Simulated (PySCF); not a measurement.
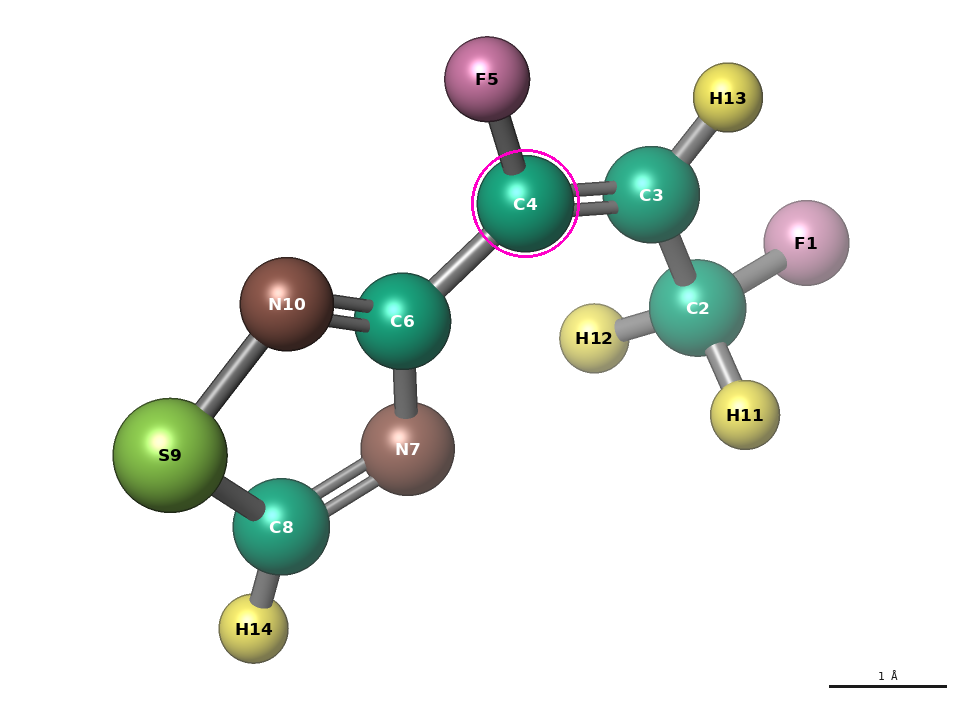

Orthographic view. Atoms fade into the background with distance from the viewer. Geometry: a frame of a GFN2-xTB molecular-dynamics simulation, not a minimum.

**Name the neighbours of the circled atom.**

The circled atom is C4; it is bonded to C3, F5, C6.

**Of C2 and C3, which is nearer the viewer?**

C3; the bond to C2 points away from the viewer, so it looks shorter than its 1.51 Å.

**What is the shortest path along bonds from the circled atom to H11?**

C4–C3–C2–H11, 3 bonds; through space the two are 3.01 Å apart.

**Which two atoms are farthest apart in space?**

F1 and S9, 6.72 Å.

Time and hardware: the PBE0/pcSseg-1 NMR shielding run behind this (14 atoms in its input) took 73 s of wall time on one thread (processor not recorded).
